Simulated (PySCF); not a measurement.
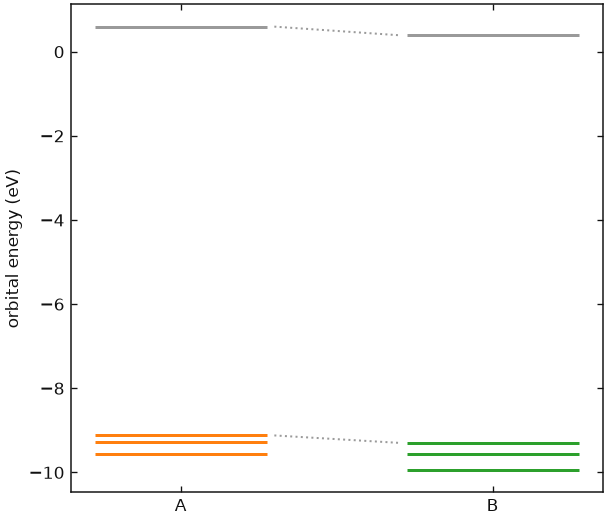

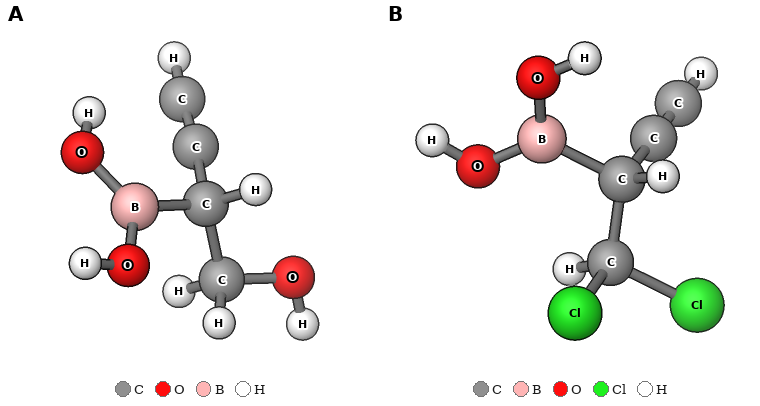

Related molecules: A is C₄H₇BO₃, SMILES C#C[C@H](CO)B(O)O; B is C₄H₅BCl₂O₂, SMILES C#C[C@@H](B(O)O)C(Cl)Cl. Frontier orbital energies, CAM-B3LYP/def2-SVPD, PySCF, at a GFN2-xTB geometry (no frequency check); drawn are at most three filled levels and, in grey, the LUMO with any level within 0.03 eV of it; dotted lines join the HOMOs and the LUMOs.

### What does the change do to the frontier levels?

From A to B the HOMO falls by 0.18 eV and the LUMO falls by 0.20 eV, so the separation goes from 9.72 to 9.69 eV.

Caveats, for all or some of the runs: empty levels above zero depend strongly on the basis; one conformer of a flexible molecule; the tight-binding geometry is rougher than a DFT one and adds to the error.

Run times: of two timed runs behind this (TDDFT CAM-B3LYP/def2-SVPD; inputs of 14 to 15 atoms), the shorter needed 1.9 min of wall time and the longer 2.5 min, on one thread of Arm Neoverse N1. The hosts were shared with other jobs.
